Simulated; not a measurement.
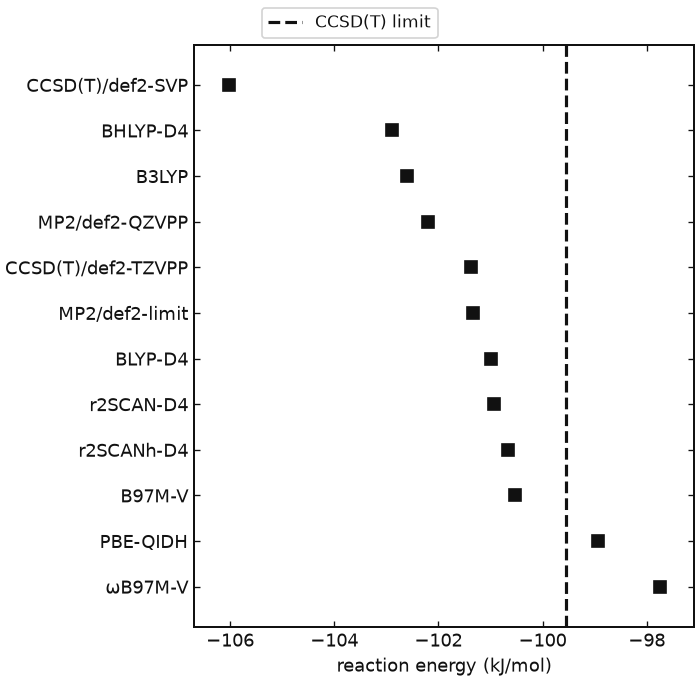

Electronic reaction energy of CH₄AlFS ([F][AlH][CH2]S) + CH₅N (CN) → CH₅AlFN (C[NH][AlH][F]) + CH₄S (CS) (SMILES in brackets) at several levels (functionals in def2-TZVPP unless a basis is named), isolated molecules at PBE0-D4 triple-zeta geometries, minima by their frequencies, no zero-point or thermal terms. The line is frozen-core CCSD(T) at the basis limit (MP2 extrapolated from triple and quadruple zeta, plus CCSD(T) less MP2 in a smaller set). PBE-QIDH holds a correlation term that converges slowly with the basis, so part of the distance to the limit is basis error. No dispersion term is added to B3LYP and PBE-QIDH. The distance of CCSD(T)/def2-SVP, MP2/def2-QZVPP and CCSD(T)/def2-TZVPP to the limit includes basis error.

> What do zero-point energy and temperature add?

Zero-point change 1.4 kJ/mol; at 298.15 K and 1 bar the CCSD(T) limit plus thermal terms gives an enthalpy of reaction of −98.7 and a free energy of −96.2 kJ/mol (harmonic PBE0-D4 modes, ideal gas).

> Which level comes closest to the line (CCSD(T) limit), and which misses most?

Closest PBE-QIDH (−98.9 kJ/mol), against −99.6 kJ/mol; farthest CCSD(T)/def2-SVP (−106.0 kJ/mol).

Known limits of this run: one conformer of each flexible molecule.
